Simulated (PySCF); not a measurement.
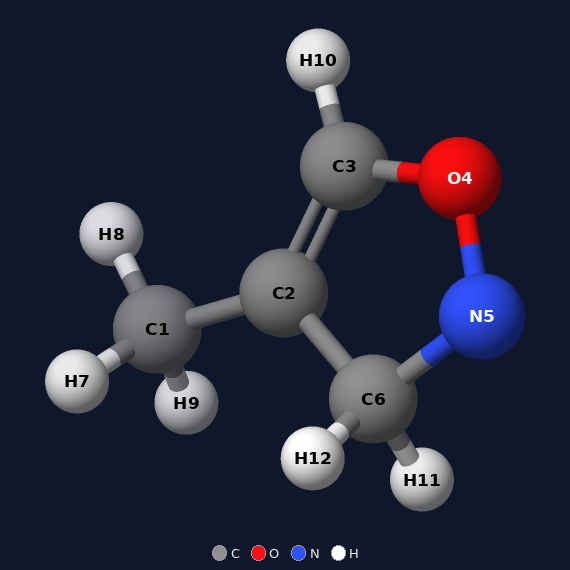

State: neutral, doublet. Computed geometry: GFN2-xTB optimisation. No frequency run is at hand to confirm it as a minimum. Method: UKS B3LYP, pcH-1 on C H N O, non-relativistic (PySCF 2.14.0). Fermi-contact and spin-dipolar terms alone, no spin-orbit part.

> Which nucleus has the largest dipolar (anisotropic) hyperfine coupling?

14N at N5: principal values −39.8, −37.7, 77.4 MHz.

List the isotropic and dipolar parts for the nuclei with the largest dipolar parts, one of each equivalent set.

```tsv
atom	isotope	a_iso (MHz)	dipolar part (MHz)
N5	14N	32.8	−39.8, −37.7, 77.4
O4	17O	−21.3	−69.2, 32.8, 36.4
C2	13C	10.2	−10.5, −7.1, 17.6
C3	13C	−14.3	−12.0, 4.4, 7.6
H11	1H	172.0	−5.5, −3.4, 8.9
H10	1H	1.8	−3.1, −1.5, 4.6
C6	13C	−39.3	−2.9, −0.7, 3.6
H7	1H	9.8	−1.4, −1.3, 2.7
```

Time and hardware: the PySCF run behind this (12 atoms in its input) took 46 s (wall time) on one thread of Arm Neoverse N1, with a peak memory of 0.75 GiB. The host was shared, so the time is rough.
